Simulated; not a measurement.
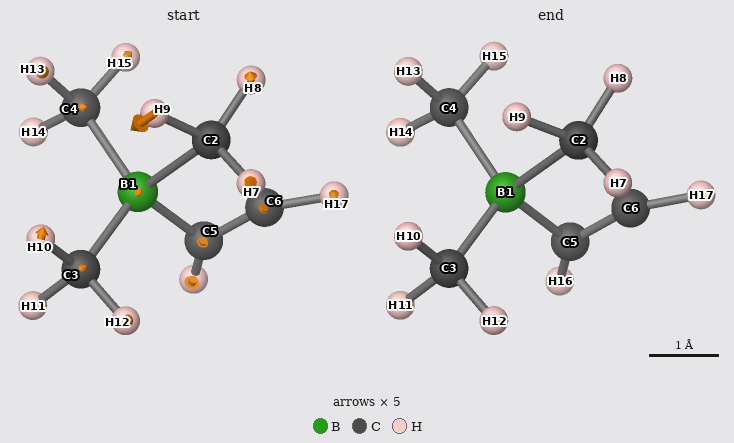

The structure of C5H11B before (left) and after (right) a constrained relaxation, at one scale. The orange arrows give the displacements, magnified 5 times.

Style: ball-and-stick. Shown at a tilt.

The reaction that was planned forms B1–C5, C2–C6 and breaks B1–C2 (atoms numbered from 1 in input order).

These are results of an electronic-structure code, RKS PBE0-D4/def2-SVP, not measurements. (held fixed: the distance between atoms 1 (B) and 5 (C), the distance between atoms 2 (C) and 6 (C), the distance between atoms 1 (B) and 2 (C), counting from 1; force threshold 0.04 eV/Å; at most 150 steps)

Question: Summarise the run.

Answer: The largest move after the best rigid fit is that of H9, 0.11 Å. Largest moves by element: H 0.11 Å, C 0.03 Å, B 0.02 Å. Among the contacts that change: C5–H16 1.061 → 1.084 Å, C2–H7 1.087 → 1.100 Å, B1–C3 1.620 → 1.614 Å. Among the angles between lasting bonds that change: B1–C2–H9 94.1° → 88.5°. After 2 geometry steps the energy has fallen by 2.03 kcal/mol. Largest force component left free by the constraints: 0.86 eV/Å at the start, 0.034 eV/Å at the end.

Cost: the PBE0-D4/def2-SVP run behind this (17 atoms in its input) took 11 s (wall time) on 4 threads of AMD EPYC 7R13. Command: `dft run in.yaml --threads 4 --pin off --events-out ev --progress --plain --max-ram 46080MiB --backend cpu`. The host was shared, and the program was a development build.
